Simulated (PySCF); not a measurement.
Excited-state calculation of AlLiCl3F

AlLiCl3F, computed with TDDFT CAM-B3LYP/def2-SVPD, vertical, gas phase, core orbitals frozen in the response (PySCF 2.14.0).

The geometry comes from this level: PBE0-D3(BJ)/def2-SVPD.

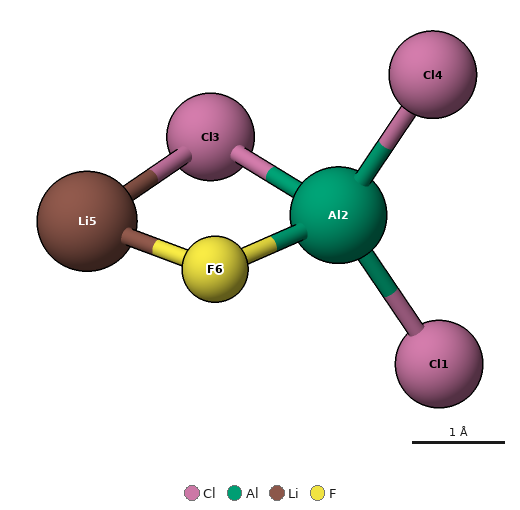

Figure 1. The structure as given in the input (ball-and-stick view, seen at a tilt; atoms are numbered from 1 in the order of the input). Sticks mark near contacts. Bond lengths as drawn: Al–Cl 2.11 to 2.24 Å, Al–F 1.77 Å, Cl–Li 2.27 Å and F–Li 1.76 Å.

The input:
```
{"job": {"kind": "uv", "xc": "CAM-B3LYP", "basis": "def2-SVPD", "nstates": 6, "ntriplets": 2}, "charge": 0, "multiplicity": 1, "parts": [{"atoms": "0-3", "charge": 0, "multiplicity": 1}, {"atoms": "4-5", "charge": 0, "multiplicity": 1}]}
Cl     1.447157     0.679907     1.133850
Al    -0.460340     0.149748     0.397353
Cl    -0.783458    -2.063535     0.497709
Cl    -1.093363     0.925335    -1.462661
Li    -2.248294    -1.183863     1.994296
F     -1.693763     0.443116     1.627827
```

The first line tells a small driver script what to run in PySCF; the rest is the geometry in Å.

Hardware: 1 CPU thread, shared host.

Launched with:
```bash
OMP_NUM_THREADS=1 python <driver script> task.json out
```

The program's output:
```
coarse grid: 8656 points
cycle   1  E = -1729.9653580302  dE =  2.109e-01  |g| = 6.190e-01  |ddm| = 2.817e+00
cycle   2  E = -1729.9505994431  dE =  1.476e-02  |g| = 7.642e-01  |ddm| = 1.431e+00
cycle   3  E = -1730.0469692877  dE = -9.637e-02  |g| = 6.807e-02  |ddm| = 5.815e-01
cycle   4  E = -1730.0479532605  dE = -9.840e-04  |g| = 2.158e-02  |ddm| = 1.058e-01
cycle   5  E = -1730.0480713094  dE = -1.180e-04  |g| = 3.622e-03  |ddm| = 3.613e-02
cycle   6  E = -1730.0480754206  dE = -4.111e-06  |g| = 9.263e-04  |ddm| = 6.496e-03
final grid: 69584 points
cycle   7  E = -1730.2211351078  dE = -1.091e-04  |g| = 7.206e-03  |ddm| = 4.021e-02
cycle   8  E = -1730.2211338088  dE =  1.299e-06  |g| = 8.392e-03  |ddm| = 1.179e-02
cycle   9  E = -1730.2211448631  dE = -1.105e-05  |g| = 6.907e-04  |ddm| = 5.395e-03
cycle  10  E = -1730.2211449566  dE = -9.358e-08  |g| = 2.481e-04  |ddm| = 1.006e-03
cycle  11  E = -1730.2211449725  dE = -1.589e-08  |g| = 3.617e-05  |ddm| = 3.698e-04
cycle  12  E = -1730.2211449730  dE = -4.393e-10  |g| = 1.003e-05  |ddm| = 6.592e-05
converged SCF energy = -1730.2211449730

Static polarisability (au): isotropic 68.699, principal 60.086 72.956 73.056

Singlet excitations
state   eV       nm        f      main configurations
  1   6.8672    180.5   0.00342   H->L 0.67, H-4->L 0.13
  2   7.1591    173.2   0.01640   H-1->L 0.68, H->L 0.13
  3   7.3304    169.1   0.06332   H-2->L 0.81
  4   7.5255    164.8   0.03298   H-4->L 0.61
  5   7.5511    164.2   0.02711   H-3->L 0.76
  6   7.8452    158.0   0.08022   H-5->L 0.78

Triplet excitations (Tamm-Dancoff, eV): 6.7904 7.0632

== part 1 alone, relaxed ==
coarse grid: 6496 points
cycle   1  E = -1622.5749277847  dE =  2.226e-01  |g| = 3.895e-01  |ddm| = 2.547e+00
cycle   2  E = -1622.5862965558  dE = -1.137e-02  |g| = 3.717e-01  |ddm| = 1.509e+00
cycle   3  E = -1622.6262198633  dE = -3.992e-02  |g| = 1.369e-02  |ddm| = 6.563e-01
cycle   4  E = -1622.6263174293  dE = -9.757e-05  |g| = 5.069e-03  |ddm| = 3.757e-02
cycle   5  E = -1622.6263268438  dE = -9.414e-06  |g| = 1.291e-03  |ddm| = 1.060e-02
final grid: 47128 points
cycle   6  E = -1622.7970677228  dE = -5.450e-06  |g| = 1.916e-03  |ddm| = 1.592e-02
cycle   7  E = -1622.7970682944  dE = -5.716e-07  |g| = 1.126e-03  |ddm| = 4.785e-03
cycle   8  E = -1622.7970685821  dE = -2.877e-07  |g| = 7.843e-05  |ddm| = 1.626e-03
cycle   9  E = -1622.7970685839  dE = -1.816e-09  |g| = 4.076e-05  |ddm| = 2.018e-04
cycle  10  E = -1622.7970685844  dE = -5.373e-10  |g| = 5.793e-06  |ddm| = 7.888e-05
converged SCF energy = -1622.7970685844

Static polarisability (au): isotropic 62.541, principal 50.170 68.712 68.741

Singlet excitations
state   eV       nm        f      main configurations
  1   6.6800    185.6   0.00000   H->L 0.94
  2   6.9583    178.2   0.00000   H->L+1 0.99
  3   7.0992    174.6   0.00000   H-1->L 0.93
  4   7.0999    174.6   0.00000   H-2->L 0.93
  5   7.3511    168.7   0.04860   H-3->L 0.84, H-1->L+1 0.10
  6   7.3524    168.6   0.04856   H-4->L 0.84, H-2->L+1 0.10

Triplet excitations (Tamm-Dancoff, eV): 6.4011 6.8114

== part 2 alone, relaxed ==
coarse grid: 2160 points
cycle   1  E = -107.1976059756  dE = -1.859e-01  |g| = 7.286e-01  |ddm| = 8.502e-01
cycle   2  E = -107.0031900677  dE =  1.944e-01  |g| = 1.339e+00  |ddm| = 1.014e+00
cycle   3  E = -107.2996722023  dE = -2.965e-01  |g| = 1.411e-02  |ddm| = 6.164e-01
cycle   4  E = -107.2997338664  dE = -6.166e-05  |g| = 7.304e-03  |ddm| = 2.380e-02
cycle   5  E = -107.2997441626  dE = -1.030e-05  |g| = 4.034e-04  |ddm| = 5.161e-03
cycle   6  E = -107.2997443695  dE = -2.069e-07  |g| = 1.212e-04  |ddm| = 1.052e-03
final grid: 22456 points
cycle   7  E = -107.3194244652  dE = -1.073e-04  |g| = 7.927e-03  |ddm| = 2.092e-02
cycle   8  E = -107.3194214372  dE =  3.028e-06  |g| = 9.579e-03  |ddm| = 7.850e-03
cycle   9  E = -107.3194356087  dE = -1.417e-05  |g| = 1.047e-03  |ddm| = 4.806e-03
cycle  10  E = -107.3194358604  dE = -2.516e-07  |g| = 1.705e-04  |ddm| = 7.077e-04
cycle  11  E = -107.3194358791  dE = -1.869e-08  |g| = 1.293e-05  |ddm| = 3.687e-04
cycle  12  E = -107.3194358793  dE = -2.715e-10  |g| = 2.184e-06  |ddm| = 5.688e-05
converged SCF energy = -107.3194358793

Static polarisability (au): isotropic 9.285, principal 9.006 9.007 9.844

Singlet excitations
state   eV       nm        f      main configurations
  1   5.8401    212.3   0.02363   H->L 0.55, H-1->L 0.39
  2   5.8431    212.2   0.02361   H-1->L 0.55, H->L 0.38
  3   6.2504    198.4   0.00208   H-2->L 0.93
  4   7.5354    164.5   0.00000   H-1->L+1 0.49, H->L+2 0.43
  5   7.5385    164.5   0.00002   H->L+2 0.48, H-1->L+1 0.42
  6   7.5472    164.3   0.00000   H->L+1 0.45, H-1->L+2 0.45

Triplet excitations (Tamm-Dancoff, eV): 5.8176 5.8204
```

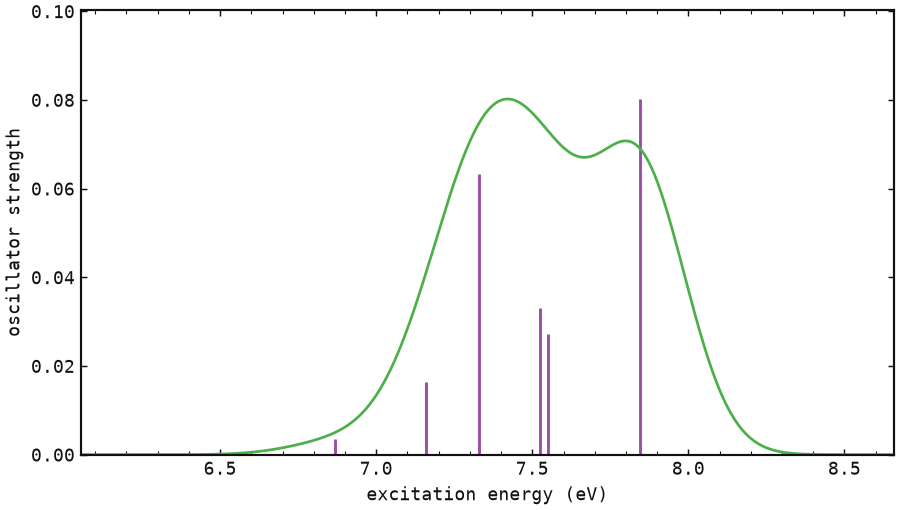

Figure 2. Computed excitations as sticks (degenerate states added up, dark ones marked on the axis), with a Gaussian envelope of 0.35 eV full width at half maximum, scaled to the tallest. Of the 6 states the lowest lies at 6.87 eV (f = 0.003); the strongest line is at 7.85 eV, or 158 nm (f = 0.080).

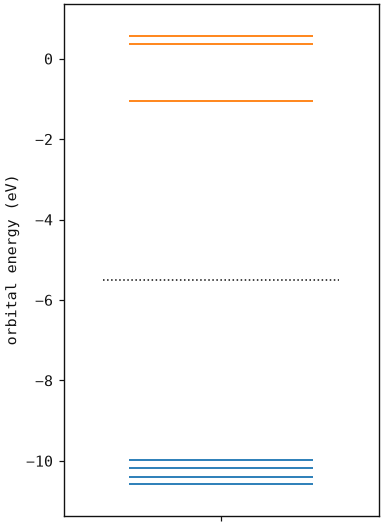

Figure 3. Orbital energies near the frontier; the dotted line parts filled from empty levels, and levels within 0.02 eV of each other stand side by side. Highest filled −9.99 eV, lowest empty −1.05 eV, 8.94 eV apart.

Results in brief:

```tsv
quantity	value
outcome	converged
total energy	−1730.221145 hartree
HOMO	−9.99 eV
LUMO	−1.05 eV
dipole moment	7.40 D
mean polarisability	68.70 a.u.
lowest singlet excitation	6.87 eV
wall time	19 s
peak memory	0.68 GiB
```

Hardware: one thread of Arm Neoverse V1. The machine was shared with other jobs.
